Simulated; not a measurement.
# A two-dimensional sheet of GaBiH₂ of the chair type: a line through an energy map, part 2 of 2

Aim: follow the energy of a two-dimensional sheet of GaBiH₂ of the chair type (4 atoms in the cell) along one coordinate, thickness: height of H3 above H4, all heights scaled alike, with the other held at lattice constant a of the sheet (both vectors scaled alike) = 4.416 Å.

DFT PBE+D3(BJ), scalar-relativistic, plane waves, PAW. The steps go on from the part before.

### 10 The run at (4.416 Å, 4.324 Å)

Input file input.yaml:

```yaml
crystal:
  lattice:
    - [4.416, 0.0, 0.0]
    - [-2.208, 3.8243681831, 0.0]
    - [0.0, 0.0, 32.0]
  atoms:
    - { symbol: Ga, position: [0.3333333333, 0.6666666667, 0.5129860125] }
    - { symbol: Bi, position: [0.6666666667, 0.3333333333, 0.4866137191] }
    - { symbol: H, position: [0.3333333333, 0.6666666667, 0.5638188621] }
    - { symbol: H, position: [0.6666666667, 0.3333333333, 0.4286938621] }
  periodic: [true, true, false]
basis:
  ecutwfc: 420
kpoints:
  mp_grid: { grid: [9, 9, 1] }
hamiltonian:
  xc: pbe
  dispersion: d3bj
scf:
  occupations: { method: gaussian, width: 0.02 }
output:
  forces: true
  stress: true
  eigenvalues: true
```

On the command line:

```
$ dft run input.yaml --threads 1 --pin off --max-ram 3072MiB --backend cpu --events-out ev --progress --plain --runs-dir out
```

The program printed (excerpt; [...] marks lines left out):

```text
[...]
SCF converged after 7 iterations
Free energy (F): -16210.614094 eV
[...]
E sigma→0 (E₀):  -16210.614094 eV
Fermi energy:    -4.703784 eV
[...]
--- Forces (eV/Å), atoms counted from 1 ---
  atom   1  Ga     0.00000000    -0.00000000     0.74445548
  atom   2  Bi     0.00000000     0.00000000    -0.74432517
  atom   3  H      0.00000000    -0.00000000    -0.65382422
  atom   4  H      0.00000000     0.00000000     0.65362902
[...]
--- 2D stress c σ (N/m, compression-positive) ---
        1.304097       0.000000       0.000000
       -0.000000       1.304097       0.000000
        0.000000       0.000000       0.000000
  P = ½ c Tr σ = 1.3041 N/m
--- Band table (eV; the first three rows and the last of 12) ---
  k-point 0: bands = ["-27.3250", "-27.2683", "-27.2683", "-27.2277", "-27.2277", "-19.4808", "-19.4808", "-19.4451", "-19.3548", "-19.3548", "-16.5301", "-10.4194", "-7.3957", "-4.9453", "-4.9453", "-4.4628", "-1.9776", "-0.8733", "-0.8733"]
[...]
  ° read free of the cell's end (the report's vacuum.weakly_bound_levels)
```

Run time: 13 s. Hardware: 1 thread of Arm Neoverse V2, shared host; peak memory 0.56 GiB.

Read from this run: gap on the mesh 0.48 eV (a mesh can miss band crossings, so it may be none).

### 11 Point (4.416 Å, 4.396 Å)

Input file input.yaml:

```yaml
crystal:
  lattice:
    - [4.416, 0.0, 0.0]
    - [-2.208, 3.8243681831, 0.0]
    - [0.0, 0.0, 32.0]
  atoms:
    - { symbol: Ga, position: [0.3333333333, 0.6666666667, 0.5132645821] }
    - { symbol: Bi, position: [0.6666666667, 0.3333333333, 0.486453157] }
    - { symbol: H, position: [0.3333333333, 0.6666666667, 0.5649438621] }
    - { symbol: H, position: [0.6666666667, 0.3333333333, 0.4275688621] }
  periodic: [true, true, false]
basis:
  ecutwfc: 420
kpoints:
  mp_grid: { grid: [9, 9, 1] }
hamiltonian:
  xc: pbe
  dispersion: d3bj
scf:
  occupations: { method: gaussian, width: 0.02 }
output:
  forces: true
  stress: true
  eigenvalues: true
```

On the command line:

```
$ dft run input.yaml --threads 1 --pin off --max-ram 3072MiB --backend cpu --events-out ev --progress --plain --runs-dir out
```

The program printed (excerpt; [...] marks lines left out):

```text
Warning: RAYON_NUM_THREADS=1 ignored (pool sized by the plan → 1); use --threads N
[...]
Pseudopotentials: kind: paw
Pseudopotential: Ga, paw, valence charge 13, recommended cutoff 420 eV (normal), Ga.paw
Pseudopotential: Bi, paw, valence charge 15, recommended cutoff 420 eV (normal), Bi.paw
Pseudopotential: H, paw, valence charge 1, recommended cutoff 420 eV (normal), H.paw
Functional definition: PBE
[...]
Crystal: 4 atoms, lattice volume = 540.429 Å³
Basis set: ecut = 420 eV, 10661 PW (Γ), exchange–correlation on 60×60×432 points (8 copies of the dense FFT grid, shifted against one another)
Bands: 19, of which v1, the nominal top of the filled ones, is band 15 counted from 1 (14 counted from 0)
Symmetry: 6 space group operations
Space group: P3m1 (ITA 156), of the structure as read, at distance tolerance 8.1e-5 Å
k-points: 12 of 81 (time reversal used)
[...]
SCF converged after 8 iterations
Free energy (F): -16210.569352 eV
[...]
E sigma→0 (E₀):  -16210.569352 eV
Fermi energy:    -4.727136 eV
[...]
--- Forces (eV/Å), atoms counted from 1 ---
  atom   1  Ga     0.00000000    -0.00000000     0.92707774
  atom   2  Bi     0.00000000     0.00000000    -0.92861936
  atom   3  H      0.00000000    -0.00000000    -0.90998211
  atom   4  H      0.00000000     0.00000000     0.91150043
[...]
--- 2D stress c σ (N/m, compression-positive) ---
        1.263242       0.000000       0.000000
        0.000000       1.263242       0.000000
        0.000000       0.000000       0.000000
  P = ½ c Tr σ = 1.2632 N/m
--- Band table (eV; the first three rows and the last of 12) ---
  k-point 0: bands = ["-27.3494", "-27.3011", "-27.3011", "-27.2598", "-27.2598", "-19.5118", "-19.5118", "-19.4664", "-19.3865", "-19.3865", "-16.5242", "-10.3761", "-7.4059", "-4.9582", "-4.9582", "-4.4967", "-2.1305", "-0.9017", "-0.9017"]
[...]
  ° read free of the cell's end (the report's vacuum.weakly_bound_levels)
```

Run time: 13 s. Hardware: 1 thread of Arm Neoverse V2, shared host; peak memory 0.57 GiB.

This gives gap on the mesh 0.46 eV (a mesh can miss band crossings, so it may be none).

### 12 The line in numbers

What follows sums up all 2 parts.

```
thickness: height of H3 above H4, all heights scaled alike (Å)  step  energy (meV/atom)  slope (meV/atom per Å)  band gap on the k-mesh (eV)
                                                         3.962     3               29.5                    −281                        0.550
                                                         4.034     5               13.0                    −179                        0.541
                                                         4.107     6                3.4                     −88                        0.530
                                                         4.179     7                0.0                      −8                        0.516
                                                         4.252     8                2.1                      64                        0.501
                                                         4.324    10                9.1                     127                        0.482
                                                         4.396    11               20.3                     182                        0.461
```

Energies count from the lowest point of the line. Slopes come from the forces (and the stress, where the cell changes), not from differences of energies.

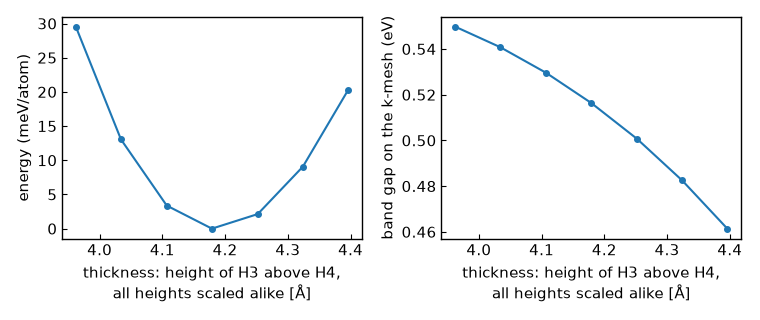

Energy and band gap on the k-mesh along the line.

```csv
run,outcome
"step 4, run with occupations.method tetrahedron_uncorrected, eigensolver.kind davidson, width left out (against step 3)",0.0 meV/atom
"step 9, run with basis.precision f64, ecutrho_ratio 9, eigensolver.kind davidson (against step 8)",0.0 meV/atom
```

The lowest point of the line is at 4.179 Å. A fit to energies and slopes at the lowest point and its two neighbours puts the minimum at 4.1864 Å, with a curvature of about 1000 meV/atom per Å². The well is lopsided: two grid steps out, the energy rises by 13.0 meV/atom towards smaller values and 9.1 meV/atom towards larger ones. The highest point computed, at 3.962 Å, lies 29.5 meV/atom above the lowest. This is one cut through a surface in two coordinates; the map's lowest point lies off it. Spin-orbit coupling is left out, which matters for the bands of Bi.

These are semilocal Kohn-Sham gaps, which aren't the measured quantity. Such gaps usually fall short of the measured ones; spin-orbit coupling, left out here, narrows gaps with Bi, so the two errors partly cancel.
